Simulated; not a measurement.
**Run report: SiCl3 (charge +1), geometry relaxation**

SiCl3, charge +1, computed with HF/cc-pVTZ, RHF.

The geometry comes from this level: PBE0-D4/def2-TZVP.

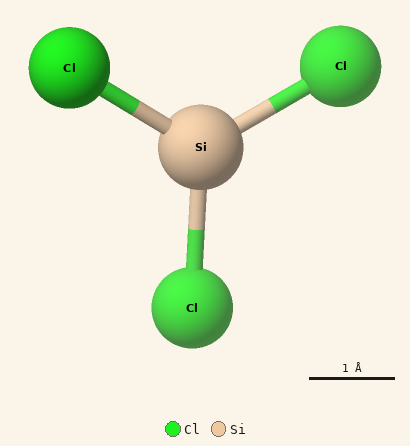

Figure 1. The structure as given in the input (ball-and-stick view, seen at a tilt). Bond lengths as drawn: Cl–Si 1.95 Å.

**Input**
```yaml
crystal:
  periodic: [false, false, false]
  atoms:
    - {symbol: Cl, position_ang: [-1.556000, -0.622300, 0.990900]}
    - {symbol: Si, position_ang: [-0.000000, -0.000100, -0.000100]}
    - {symbol: Cl, position_ang: [1.772000, -0.669600, 0.449500]}
    - {symbol: Cl, position_ang: [-0.216000, 1.292000, -1.440300]}
basis:
  gaussian:
    orbitals: cc-pVTZ
hamiltonian:
  xc: hf
relax:
  f_tol: 0.002
output:
  orbitals: {seedname: orbitals}
total_charge: 1
```

Run on 1 thread of Arm Neoverse V2, 24 GiB of memory available, shared host.

Launched with:
```bash
dft run in.yaml --threads 1 --pin off --max-ram 3480MiB --events-out events.jsonl --progress --plain --runs-dir runs
```

**Output**
```
The last accepted step is kept in runs//last_step.txt (removed where the run ends without a failure and the disk answers)
Functional definition: HF
  name "HF"
  exchange = exact_x
  correlation = 0
906 factors; integrals over basis functions are off by at most 1.5e-4 eV
mean field evaluation 1: about -45368.9319 eV, gradient 2.3e1 eV
mean field evaluation 2: about -45369.2985 eV, gradient 2.4e1 eV
mean field evaluation 4: about -45370.8094 eV, gradient 2.0e0 eV
mean field evaluation 8: about -45370.8440 eV, gradient 4.2e-2 eV
mean field -45370.84399057 eV, -1667.3477631909 hartree, gradient 9.5e-6 eV, S^2 0.000000; 0 other end points of the search recorded, 0 dependent functions left out
the calculation of the forces begins
reference -45370.84399057 eV, -1667.3477631909 hartree; 32, 32 occupied and 104, 104 virtual orbitals, 906 factors
relax step   1: F+E_penalty+E_count = -45370.84399057 eV  Δ(F+E_penalty+E_count) = +0.000e0 eV  max|allowed force component| = 5.162e-2 eV/Å  Δτ_max = 0.0000 Å  (40 SCF iters, accepted)
these checks for a lower state are left out or cut short: starts, cluster_reference, orbital_swaps, neighbouring_geometries, increment
906 factors; integrals over basis functions are off by at most 1.4e-4 eV
mean field evaluation 16: about -45370.2971 eV, gradient 2.1e-2 eV
mean field -45370.84414117 eV, -1667.3477687254 hartree, gradient 2.4e-5 eV, S^2 0.000000; 0 other end points of the search recorded, 0 dependent functions left out
the calculation of the forces begins
reference -45370.84414117 eV, -1667.3477687254 hartree; 32, 32 occupied and 104, 104 virtual orbitals, 906 factors
relax step   2: F+E_penalty+E_count = -45370.84414117 eV  Δ(F+E_penalty+E_count) = -1.506e-4 eV  max|allowed force component| = 1.079e-2 eV/Å  Δτ_max = 0.0023 Å  (40 SCF iters, accepted)
these checks for a lower state are left out or cut short: starts, cluster_reference, orbital_swaps, neighbouring_geometries, increment
906 factors; integrals over basis functions are off by at most 1.4e-4 eV
mean field evaluation 32: about -45370.8441 eV, gradient 2.4e-5 eV
mean field -45370.84414822 eV, -1667.3477689843 hartree, gradient 2.4e-5 eV, S^2 0.000000; 0 other end points of the search recorded, 0 dependent functions left out
the calculation of the forces begins
reference -45370.84414822 eV, -1667.3477689843 hartree; 32, 32 occupied and 104, 104 virtual orbitals, 906 factors
relax step   3: F+E_penalty+E_count = -45370.84414822 eV  Δ(F+E_penalty+E_count) = -7.046e-6 eV  max|allowed force component| = 2.284e-4 eV/Å  Δτ_max = 0.0004 Å  (40 SCF iters, accepted)
```

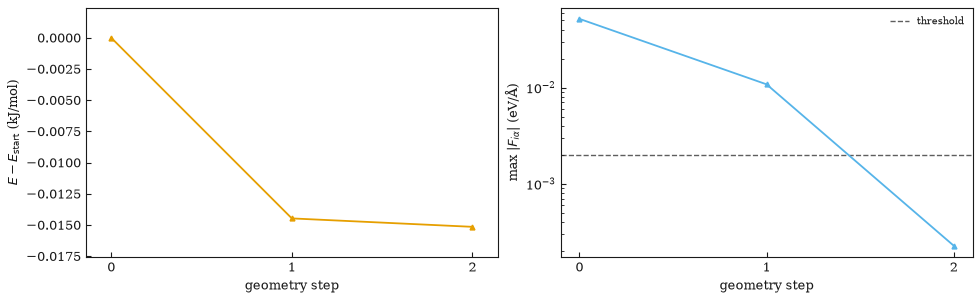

Figure 2. Progress of the relaxation, step by step (the first geometry is step 0 here and step 1 in the log). The atoms keep their places after the best rigid fit (all moves are under 0.005 Å). Over 2 geometry steps the energy falls by 0.02 kJ/mol. Largest force component: 0.052 eV/Å at the start, 0.00023 eV/Å at the end.

```
906 factors; integrals over basis functions are off by at most 1.4e-4 eV
mean field -45370.84414822 eV, -1667.3477689843 hartree, gradient 2.4e-5 eV, S^2 0.000000; 1 other end points of the search recorded, 0 dependent functions left out
the calculation of the forces begins
reference -45370.84414822 eV, -1667.3477689843 hartree; 32, 32 occupied and 104, 104 virtual orbitals, 906 factors
Total energy: -45370.84414822 eV, -1667.3477689843 hartree
Atom 0 at    -1.557498    -0.622925     0.991833 Å, force    -0.000006    -0.000075    -0.000070 eV/Å
Atom 1 at    -0.000003    -0.000030    -0.000027 Å, force     0.000030     0.000228     0.000204 eV/Å
Atom 2 at     1.773684    -0.670245     0.449887 Å, force    -0.000026    -0.000064    -0.000079 eV/Å
Atom 3 at    -0.216182     1.293200    -1.441692 Å, force     0.000002    -0.000089    -0.000055 eV/Å
Dipole moment:    -0.000003    -0.000032    -0.000030 e Å
```

**Trajectory as extended XYZ (Å, eV, eV/Å), 3 frames, from step=1 to step=3**
```
4
Properties=species:S:1:pos:R:3:forces:R:3 step=1 energy=-45370.84399
Cl   -1.5560   -0.6223    0.9909   -0.0455  -0.0184   0.0287
Si    0.0000   -0.0001   -0.0001    0.0000   0.0008   0.0007
Cl    1.7720   -0.6696    0.4495    0.0516  -0.0197   0.0128
Cl   -0.2160    1.2920   -1.4403   -0.0062   0.0374  -0.0422
4
Properties=species:S:1:pos:R:3:forces:R:3 step=2 energy=-45370.84414
Cl   -1.5578   -0.6231    0.9920    0.0096   0.0040  -0.0059
Si    0.0000    0.0001    0.0001   -0.0001  -0.0006  -0.0005
Cl    1.7740   -0.6704    0.4499   -0.0108   0.0042  -0.0025
Cl   -0.2162    1.2934   -1.4420    0.0013  -0.0077   0.0090
4
Properties=species:S:1:pos:R:3:forces:R:3 step=3 energy=-45370.84415
Cl   -1.5575   -0.6229    0.9918    0.0000  -0.0001  -0.0001
Si    0.0000    0.0000    0.0000    0.0000   0.0002   0.0002
Cl    1.7737   -0.6702    0.4499    0.0000  -0.0001  -0.0001
Cl   -0.2162    1.2932   -1.4417    0.0000  -0.0001  -0.0001
```

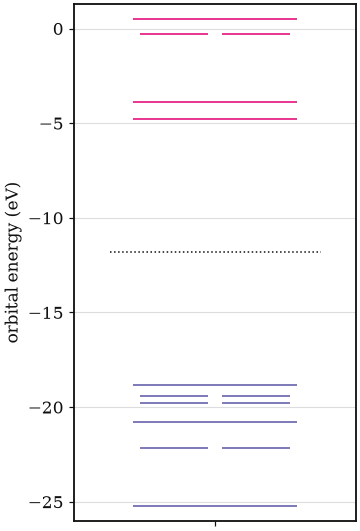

Figure 3. Orbital energies near the frontier; the dotted line parts filled from empty levels, and levels within 0.02 eV of each other stand side by side. Highest filled −18.81 eV, lowest empty −4.80 eV, 14.01 eV apart.

**Summary**

| quantity | value |
| --- | --- |
| outcome | converged |
| total energy | −1667.347769 hartree |
| basis functions | 136 |
| largest force | 0.000 eV/Å |
| SCF solution under orbital rotations | stable |
| HOMO | −18.81 eV |
| LUMO | −4.80 eV |
| wall time | 12 s |
| peak memory | 0.26 GiB |
